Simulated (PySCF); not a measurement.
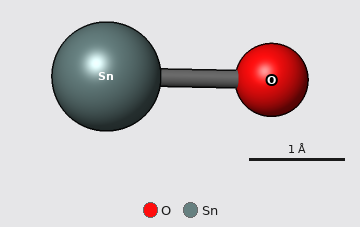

*The structure as given in the input (ball-and-stick view, seen at a tilt). Sticks mark near contacts.*

Bond lengths as drawn: O–Sn 1.78 Å.

Geometry relaxation of SnO (charge +1)

- system: SnO (tin(ii) oxide), charge +1, multiplicity 2
- method: HF/3-21G, UHF (PySCF 2.14.0)

The atoms were displaced at random from an optimised geometry. The geometry is that of the parent species in another charge or spin state.

### The input (input.py)
```python
from pyscf import gto, symm
from pyscf.hessian import thermo
from pyscf.geomopt.geometric_solver import kernel as optimise

mol = gto.Mole()
mol.atom = '''
O     -0.009335    -0.035699     0.019275
Sn     0.018695    -0.035825     3.386790
'''
mol.basis = '3-21g'
mol.verbose = 3
mol.spin = 1
mol.unit = 'bohr'
mol.charge = 1
mol.max_memory = 1860
mol.build()

mf = mol.UHF()
mf.conv_tol = 1e-10
mf = mf.newton()
converged, mol_eq = optimise(mf, maxsteps=80)
print('converged:', converged)
print(mol_eq.tostring())

mf.reset(mol_eq)
mol = mol_eq
mf.kernel()
e_tot = mf.e_tot
print('Final energy', e_tot)
hess = mf.Hessian().kernel()
modes = thermo.harmonic_analysis(mol, hess)
thermo.dump_normal_mode(mol, modes)
symm.geom.TOLERANCE = 1e-3  # for the symmetry number
th = thermo.thermo(mf, modes['freq_au'], 298.15, 101325)
thermo.dump_thermo(mol, th)
```

Launched with:
```bash
OMP_NUM_THREADS=1 python input.py
```

### What the program printed
```
#|     Arguments passed to driver run_optimizer():      |#
customengine              <pyscf.geomopt.geometric_solver.PySCFEngine object>
maxiter                   80
----------------------------------------------------------
Custom engine selected.
Bonds will be generated from interatomic distances less than 1.20 times sum of covalent radii
6 internal coordinates being used (instead of 6 Cartesians)
Internal coordinate system (atoms numbered from 1):
Distance 1-2
Translation-X 1-2
Translation-Y 1-2
Translation-Z 1-2
Rotation-A 1-2
Rotation-B 1-2
Rotation-C 1-2
<class 'geometric.internal.Distance'> : 1
<class 'geometric.internal.TranslationX'> : 1
<class 'geometric.internal.TranslationY'> : 1
<class 'geometric.internal.TranslationZ'> : 1
<class 'geometric.internal.RotationA'> : 1
<class 'geometric.internal.RotationB'> : 1
<class 'geometric.internal.RotationC'> : 1
> ===== Optimization Info: ====
> Job type: Energy minimization
> Maximum number of optimization cycles: 80
> Initial / maximum trust radius (Angstrom): 0.100 / 0.300
> Convergence Criteria:
> Will converge when all 5 criteria are reached:
>  |Delta-E| < 1.00e-06
>  RMS-Grad  < 3.00e-04
>  Max-Grad  < 4.50e-04
>  RMS-Disp  < 1.20e-03
>  Max-Disp  < 1.80e-03
> === End Optimization Info ===

Geometry optimization cycle 1
Cartesian coordinates (Angstrom)
 Atom        New coordinates             dX        dY        dZ
   O  -0.004940  -0.018891   0.010200    0.000000  0.000000  0.000000
  Sn   0.009893  -0.018958   1.792212    0.000000  0.000000  0.000000

WARN: HOMO -0.353943039884503 >= LUMO -0.353943039884503

converged SCF energy = -6070.40937955627  <S^2> = 0.78048452  2S+1 = 2.0302557
--------------- SecondOrderUHF_Scanner gradients ---------------
         x                y                z
0 O     0.0007344363    -0.0000033014     0.0882349317
1 Sn    -0.0007344363     0.0000033014    -0.0882349317
----------------------------------------------
cycle 1: E = -6070.40937956  dE = -6070.41  norm(grad) = 0.124787
Step    0 : Gradient = 8.824e-02/8.824e-02 (rms/max) Energy = -6070.4093795563
Hessian Eigenvalues: 5.00000e-02 5.00000e-02 5.00000e-02 ... 5.00000e-02 5.00000e-02 2.75813e-01

Geometry optimization cycle 2
Cartesian coordinates (Angstrom)
 Atom        New coordinates             dX        dY        dZ
   O  -0.005644  -0.018888  -0.074444   -0.000705  0.000003 -0.084644
  Sn   0.010598  -0.018961   1.876856    0.000705 -0.000003  0.084644
converged SCF energy = -6070.41544273771  <S^2> = 0.79154374  2S+1 = 2.041121
--------------- SecondOrderUHF_Scanner gradients ---------------
         x                y                z
0 O    -0.0002758465     0.0000012400    -0.0331401023
1 Sn     0.0002758465    -0.0000012400     0.0331401023
----------------------------------------------
cycle 2: E = -6070.41544274  dE = -0.00606318  norm(grad) = 0.0468688
Step    1 : Displace = 8.465e-02/8.465e-02 (rms/max) Trust = 1.000e-01 (=) Grad = 3.314e-02/3.314e-02 (rms/max) E (change) = -6070.4154427377 (-6.063e-03) Quality = 0.430
Hessian Eigenvalues: 5.00000e-02 5.00000e-02 5.00000e-02 ... 5.00000e-02 5.00000e-02 3.79405e-01

Geometry optimization cycle 3
Cartesian coordinates (Angstrom)
 Atom        New coordinates             dX        dY        dZ
   O  -0.005452  -0.018889  -0.051333    0.000192 -0.000001  0.023111
  Sn   0.010405  -0.018960   1.853745   -0.000192  0.000001 -0.023111
converged SCF energy = -6070.41735474549  <S^2> = 0.78783603  2S+1 = 2.0374848
--------------- SecondOrderUHF_Scanner gradients ---------------
         x                y                z
0 O    -0.0000804844     0.0000003618    -0.0096693646
1 Sn     0.0000804844    -0.0000003618     0.0096693646
----------------------------------------------
cycle 3: E = -6070.41735475  dE = -0.00191201  norm(grad) = 0.013675
Step    2 : Displace = 2.311e-02/2.311e-02 (rms/max) Trust = 1.000e-01 (=) Grad = 9.670e-03/9.670e-03 (rms/max) E (change) = -6070.4173547455 (-1.912e-03) Quality = 1.321
Hessian Eigenvalues: 5.00000e-02 5.00000e-02 5.00000e-02 ... 5.00000e-02 5.00000e-02 2.68705e-01

Geometry optimization cycle 4
Cartesian coordinates (Angstrom)
 Atom        New coordinates             dX        dY        dZ
   O  -0.005373  -0.018889  -0.041812    0.000079 -0.000000  0.009521
  Sn   0.010326  -0.018960   1.844224   -0.000079  0.000000 -0.009521
converged SCF energy = -6070.41749982192  <S^2> = 0.78649464  2S+1 = 2.0361676
--------------- SecondOrderUHF_Scanner gradients ---------------
         x                y                z
0 O     0.0000149502    -0.0000000672     0.0017961127
1 Sn    -0.0000149502     0.0000000672    -0.0017961127
----------------------------------------------
cycle 4: E = -6070.41749982  dE = -0.000145076  norm(grad) = 0.00254017
Step    3 : Displace = 9.522e-03/9.522e-03 (rms/max) Trust = 1.414e-01 (+) Grad = 1.796e-03/1.796e-03 (rms/max) E (change) = -6070.4174998219 (-1.451e-04) Quality = 0.834
Hessian Eigenvalues: 5.00000e-02 5.00000e-02 5.00000e-02 ... 5.00000e-02 5.00000e-02 3.18618e-01

Geometry optimization cycle 5
Cartesian coordinates (Angstrom)
 Atom        New coordinates             dX        dY        dZ
   O  -0.005385  -0.018889  -0.043304   -0.000012  0.000000 -0.001492
  Sn   0.010338  -0.018960   1.845716    0.000012 -0.000000  0.001492
converged SCF energy = -6070.41750465765  <S^2> = 0.78669799  2S+1 = 2.0363673
--------------- SecondOrderUHF_Scanner gradients ---------------
         x                y                z
0 O    -0.0000006303     0.0000000028    -0.0000757252
1 Sn     0.0000006303    -0.0000000028     0.0000757252
----------------------------------------------
cycle 5: E = -6070.41750466  dE = -4.83573e-06  norm(grad) = 0.000107095
Step    4 : Displace = 1.492e-03/1.492e-03 (rms/max) Trust = 2.000e-01 (+) Grad = 7.573e-05/7.573e-05 (rms/max) E (change) = -6070.4175046577 (-4.836e-06) Quality = 0.955
Hessian Eigenvalues: 5.00000e-02 5.00000e-02 5.00000e-02 ... 5.00000e-02 5.00000e-02 3.32051e-01

Geometry optimization cycle 6
Cartesian coordinates (Angstrom)
 Atom        New coordinates             dX        dY        dZ
   O  -0.005385  -0.018889  -0.043243    0.000001 -0.000000  0.000060
  Sn   0.010338  -0.018960   1.845655   -0.000001  0.000000 -0.000060
converged SCF energy = -6070.41750466634  <S^2> = 0.78669163  2S+1 = 2.0363611
--------------- SecondOrderUHF_Scanner gradients ---------------
         x                y                z
0 O    -0.0000000043     0.0000000000    -0.0000005144
1 Sn     0.0000000043    -0.0000000000     0.0000005144
----------------------------------------------
cycle 6: E = -6070.41750467  dE = -8.68931e-09  norm(grad) = 7.27448e-07
```

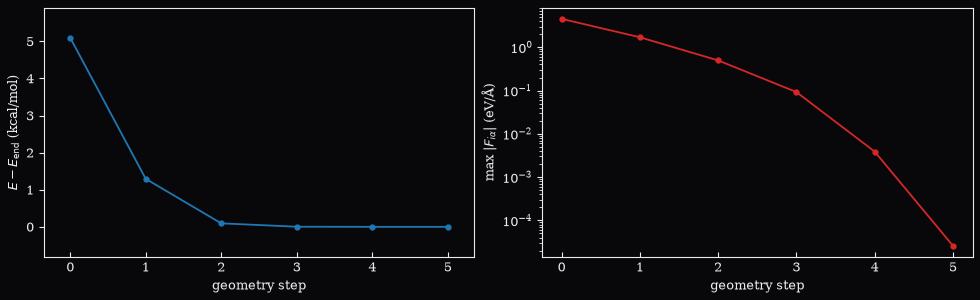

*Progress of the relaxation, step by step (steps are counted from 0).*

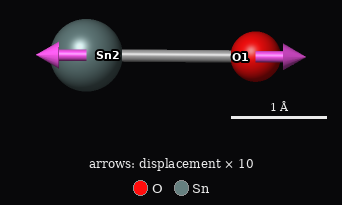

*The starting structure with the displacements as pink arrows, magnified 10 times (ball-and-stick view, seen at a tilt). The two geometries are laid on each other by the best rigid fit.*

The largest moves after the best rigid fit, 0.053 Å, are those of O1 and Sn2. Largest moves by element: O 0.053 Å, Sn 0.053 Å. Among the contacts that change: O1–Sn2 1.782 → 1.889 Å. The energy falls by 5.10 kcal/mol in 5 geometry steps. The largest force component goes from 4.5 to under 0.0001 eV/Å. (Atoms are counted from 1 in the order of the input.)

```
Step    5 : Displace = 6.034e-05/6.034e-05 (rms/max) Trust = 2.828e-01 (+) Grad = 5.144e-07/5.144e-07 (rms/max) E (change) = -6070.4175046663 (-8.689e-09) Quality = 1.006
Hessian Eigenvalues: 5.00000e-02 5.00000e-02 5.00000e-02 ... 5.00000e-02 5.00000e-02 3.32051e-01
Converged! =D

converged: True
O          -0.00538471       -0.01888910       -0.04324318
Sn          0.01033781       -0.01895977        1.84565516

WARN: HOMO -0.361271961252953 >= LUMO -0.361271961252953

converged SCF energy = -6070.41750466635  <S^2> = 0.78668994  2S+1 = 2.0363594
Final energy -6070.417504666349
Mode                                 0
Irrep
Freq [cm^-1]                      786.0951
Reduced mass [au]                  17.8314
Force const [Dyne/A]                6.4921
Char temp [K]                    1131.0158
Normal mode                   x     y     z
       0   O                 0.00 -0.00  0.23
       1  Sn                -0.00  0.00 -0.03
temperature 298.1500 [K]
pressure 101325.00 [Pa]
Rotational constants [GHz] inf 10.04584 10.04584
Symmetry number 1
Zero-point energy (ZPE) 0.00179 [Eh]   4701.893 [J/mol]
                           tot       elec      trans        rot        vib
Entropy [J/mol/K]       238.328      5.763    169.896     61.753      0.916
Cv [J/mol/K]             23.606      0.000     12.472      8.314      2.820
Cp [J/mol/K]             31.920      0.000     20.786      8.314      2.820
Internal energy [J/mol]                      3718.434   2478.956   4918.524
Internal energy [Eh]   -6070.41327  -6070.41750
Enthalpy [J/mol]                             6197.391   2478.956   4918.524
Enthalpy [Eh]          -6070.41233
Gibbs free energy [J/mol]                  -44457.094 -15932.622   4645.434
Gibbs free energy [Eh] -6070.43939
```

### Trajectory as extended XYZ (Å, eV, eV/Å), 6 frames, from step=0 to step=5
```
2
Properties=species:S:1:pos:R:3:forces:R:3 step=0 energy=-165184.25430
O    -0.0049   -0.0189    0.0102   -0.0378   0.0002  -4.5372
Sn    0.0099   -0.0190    1.7922    0.0378  -0.0002   4.5372
2
Properties=species:S:1:pos:R:3:forces:R:3 step=1 energy=-165184.41929
O    -0.0056   -0.0189   -0.0744    0.0142  -0.0001   1.7041
Sn    0.0106   -0.0190    1.8769   -0.0142   0.0001  -1.7041
2
Properties=species:S:1:pos:R:3:forces:R:3 step=2 energy=-165184.47131
O    -0.0055   -0.0189   -0.0513    0.0041   0.0000   0.4972
Sn    0.0104   -0.0190    1.8537   -0.0041   0.0000  -0.4972
2
Properties=species:S:1:pos:R:3:forces:R:3 step=3 energy=-165184.47526
O    -0.0054   -0.0189   -0.0418   -0.0008   0.0000  -0.0924
Sn    0.0103   -0.0190    1.8442    0.0008   0.0000   0.0924
2
Properties=species:S:1:pos:R:3:forces:R:3 step=4 energy=-165184.47539
O    -0.0054   -0.0189   -0.0433    0.0000   0.0000   0.0039
Sn    0.0103   -0.0190    1.8457    0.0000   0.0000  -0.0039
2
Properties=species:S:1:pos:R:3:forces:R:3 step=5 energy=-165184.47539
O    -0.0054   -0.0189   -0.0432    0.0000   0.0000   0.0000
Sn    0.0103   -0.0190    1.8457    0.0000   0.0000   0.0000
```

### Key numbers

| quantity | value |
| --- | --- |
| outcome | converged |
| total energy | −6070.417505 hartree |
| basis functions | 40 |
| ⟨S²⟩ | 0.787 |
| zero-point energy | 0.001791 hartree |
| wavenumbers, lowest and highest | 786 cm⁻¹ |
| hardware | 1 thread of Intel Xeon (Granite Rapids), 64 GiB of memory available, shared host |
| wall time | 9.3 s |
| peak memory | 0.13 GiB |

The record of the run, not the program, notes: dipole of an ion depends on the origin; no relativistic term for heavy atoms.
